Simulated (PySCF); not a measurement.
# NMR shielding calculation, with input and output: C₄H₁₆O₄Si₄

System: C₄H₁₆O₄Si₄.
Method: GIAO PBE0/6-31G* NMR shielding, non-relativistic, gas phase (PySCF 2.14.0).

The geometry comes from this level: GFN2-xTB. Figures and captions count atoms from 1; the log counts them from 0 in places.

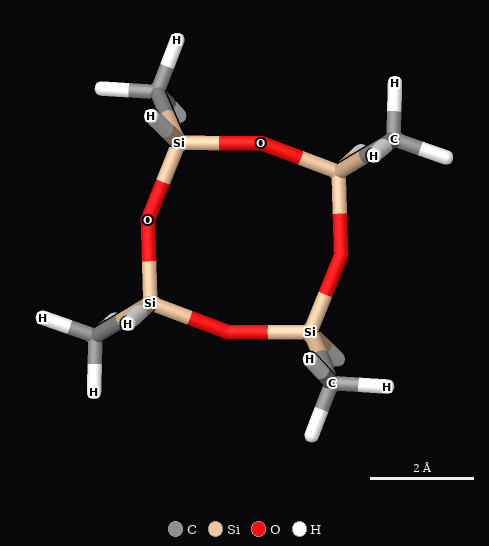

Fig. 1: The structure (stick view, seen at a tilt). Bond lengths as drawn: C–H 1.09 Å, C–Si 1.89 Å, H–Si 1.46 Å and O–Si 1.62 Å.

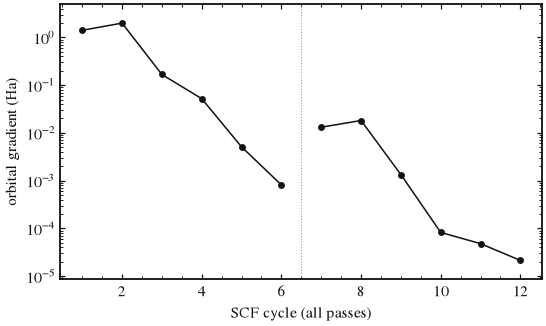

Fig. 2: Convergence of the self-consistent field: orbital gradient against the SCF cycle. The dotted line marks the change from a coarse to the final integration grid. The first 6 cycles use a coarse grid, the final grid takes over at cycle 7, and the field converges after 12 cycles in all.

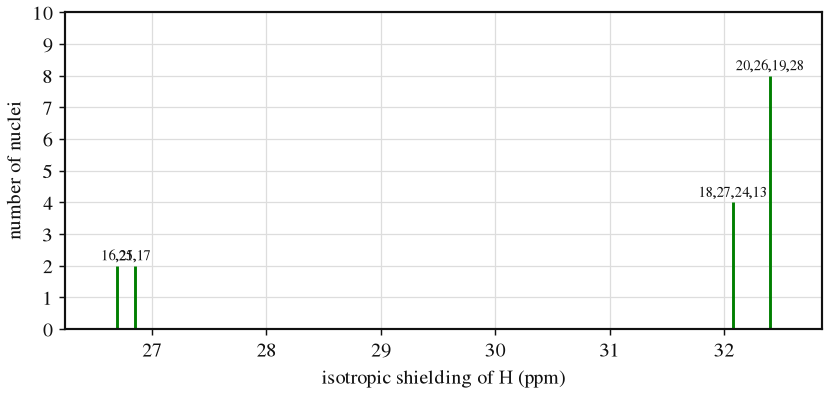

Fig. 3: Isotropic shieldings of the hydrogen nuclei in this fixed geometry, labelled by atom number; shielding grows to the right, so chemical shift grows to the left. The least shielded is H16 (26.7 ppm), the most shielded H15 (32.4 ppm).

These pictures come from the run below.

The input
```
{"job": {"xc": "PBE0", "basis": "6-31G*", "kind": "nmr", "pop": false}, "charge": 0, "multiplicity": 1}
C      1.471403     3.279733    -1.174634
Si     1.220517     1.864956     0.056361
O     -0.346237     1.822884     0.464792
Si    -1.745498     1.112483     0.861891
C     -3.107994     1.838961    -0.234014
O     -1.693149    -0.496320     0.672056
Si    -1.221827    -1.863302    -0.055366
C     -1.474004    -3.277750     1.175746
O      0.345222    -1.821383    -0.462572
Si     1.744124    -1.110856    -0.860737
C      3.107228    -1.836909     0.234765
O      1.691926     0.498120    -0.671470
H      0.901673     3.126532    -2.087313
H      2.516574     3.371604    -1.451233
H      1.158971     4.226184    -0.745656
H      1.968521     1.986569     1.306953
H     -1.909743     1.295975     2.300897
H     -2.903911     1.669724    -1.288441
H     -4.068514     1.386965    -0.007556
H     -3.203181     2.909673    -0.084069
H     -1.969040    -1.984114    -1.306419
H     -2.519565    -3.369012     1.451167
H     -1.161417    -4.224364     0.747170
H     -0.905240    -3.124441     2.089065
H      1.907914    -1.294421    -2.299845
H      3.202797    -2.907653     0.085601
H      2.903894    -1.667435     1.289253
H      4.067655    -1.385046     0.007820
```

The first line tells a small driver script what to run in PySCF; the rest is the geometry in Å.

Run as:
```bash
OMP_NUM_THREADS=1 python <driver script> task.json out
```

What the program printed
```
coarse grid: 25104 points
cycle   1  E = -1620.0077766000  dE =  1.616e+00  |g| = 1.409e+00  |ddm| = 4.888e+00
cycle   2  E = -1619.6159036309  dE =  3.919e-01  |g| = 1.994e+00  |ddm| = 2.562e+00
cycle   3  E = -1620.3862647737  dE = -7.704e-01  |g| = 1.672e-01  |ddm| = 1.662e+00
cycle   4  E = -1620.3922194153  dE = -5.955e-03  |g| = 5.201e-02  |ddm| = 1.821e-01
cycle   5  E = -1620.3929295203  dE = -7.101e-04  |g| = 5.087e-03  |ddm| = 4.953e-02
cycle   6  E = -1620.3929373491  dE = -7.829e-06  |g| = 8.116e-04  |ddm| = 8.185e-03
final grid: 223320 points
cycle   7  E = -1620.2566519180  dE = -1.396e-05  |g| = 1.313e-02  |ddm| = 2.126e-02
cycle   8  E = -1620.2566198170  dE =  3.210e-05  |g| = 1.815e-02  |ddm| = 2.340e-02
cycle   9  E = -1620.2566904830  dE = -7.067e-05  |g| = 1.336e-03  |ddm| = 1.378e-02
cycle  10  E = -1620.2566908692  dE = -3.862e-07  |g| = 8.205e-05  |ddm| = 1.104e-03
cycle  11  E = -1620.2566908708  dE = -1.591e-09  |g| = 4.776e-05  |ddm| = 1.646e-04
cycle  12  E = -1620.2566908712  dE = -4.643e-10  |g| = 2.126e-05  |ddm| = 5.458e-05
converged SCF energy = -1620.2566908712

GIAO shielding tensors (ppm)
atom      isotropic    diamagn.    paramagn.     s11        s22        s33       span
  0 C      193.416     252.152     -58.736    186.192    189.998    204.059     17.867
  1 Si     440.517     885.116    -444.599    419.212    426.592    475.749     56.537
  2 O      239.437     402.311    -162.873    180.739    250.349    287.224    106.484
  3 Si     439.380     884.807    -445.428    420.487    423.667    473.986     53.499
  4 C      193.471     252.991     -59.520    186.057    190.501    203.855     17.797
  5 O      238.344     402.201    -163.857    180.256    248.291    286.486    106.230
  6 Si     440.507     885.124    -444.617    419.211    426.539    475.772     56.561
  7 C      193.413     252.158     -58.745    186.198    189.990    204.051     17.853
  8 O      239.427     402.312    -162.884    180.739    250.354    287.189    106.449
  9 Si     439.378     884.801    -445.424    420.496    423.659    473.977     53.481
 10 C      193.484     252.968     -59.485    186.063    190.508    203.879     17.816
 11 O      238.343     402.198    -163.855    180.240    248.298    286.490    106.250
 12 H       32.093      32.470      -0.377     28.112     30.797     37.370      9.258
 13 H       32.424      29.549       2.875     27.822     30.185     39.265     11.443
 14 H       32.441      29.604       2.837     27.972     30.236     39.117     11.145
 15 H       26.698      32.824      -6.126     23.459     24.315     32.321      8.862
 16 H       26.852      31.810      -4.957     23.542     24.043     32.973      9.431
 17 H       32.061      33.496      -1.436     28.220     30.964     36.998      8.778
 18 H       32.378      29.857       2.520     27.742     30.212     39.179     11.437
 19 H       32.358      29.854       2.504     27.858     30.138     39.078     11.220
 20 H       26.699      32.831      -6.132     23.460     24.315     32.321      8.861
 21 H       32.424      29.547       2.877     27.822     30.186     39.263     11.441
 22 H       32.440      29.605       2.835     27.970     30.234     39.117     11.147
 23 H       32.090      32.467      -0.377     28.110     30.793     37.368      9.258
 24 H       26.851      31.811      -4.959     23.541     24.042     32.971      9.431
 25 H       32.359      29.855       2.504     27.858     30.137     39.082     11.224
 26 H       32.062      33.493      -1.431     28.220     30.965     37.002      8.782
 27 H       32.379      29.856       2.523     27.743     30.213     39.182     11.439
```

Results in brief

| quantity | value |
| --- | --- |
| outcome | converged |
| total energy | −1620.256691 hartree |
| HOMO | −7.64 eV |
| LUMO | 1.76 eV |
| dipole moment | 0.00 D |
| isotropic shielding, C | 193.4 to 193.5 ppm |
| isotropic shielding, Si | 439.4 to 440.5 ppm |
| isotropic shielding, O | 238.3 to 239.4 ppm |
| isotropic shielding, H | 26.7 to 32.4 ppm |
| hardware | 1 CPU thread, shared host |
| wall time | 53 s |
| peak memory | 1.5 GiB |

Hardware used: one thread of Arm Neoverse V2. The machine was shared with other jobs.
